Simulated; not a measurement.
# Honeycomb GaN monolayer from above and from the side

Honeycomb GaN monolayer; a = 3.207 Å in the plane. Cell and atoms were relaxed with PBE with D3(BJ) dispersion.

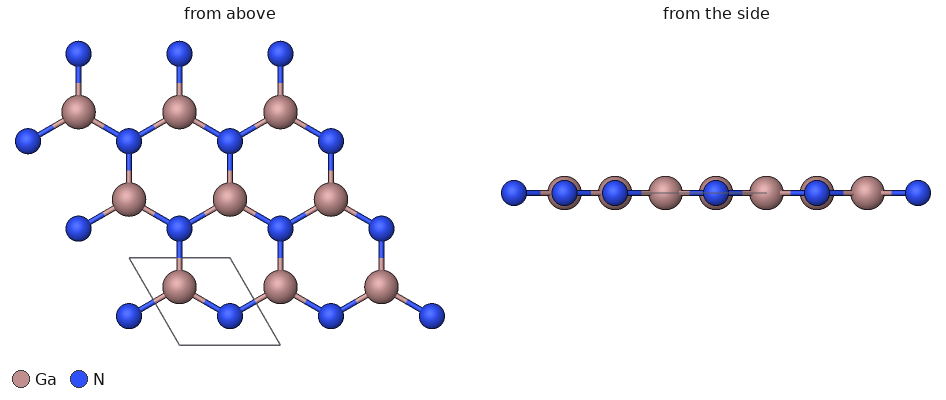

All atoms lie in one plane. Each Ga has three N neighbours, 1.85 Å away, in a flat triangle.

Run time: 4.9 s on 4 threads of AMD EPYC 7R13 (Zen 3), shared host (cell relaxation, PBE-D3(BJ), GaN, 2 atoms, k-mesh 12×12×1, cutoff 420 eV).
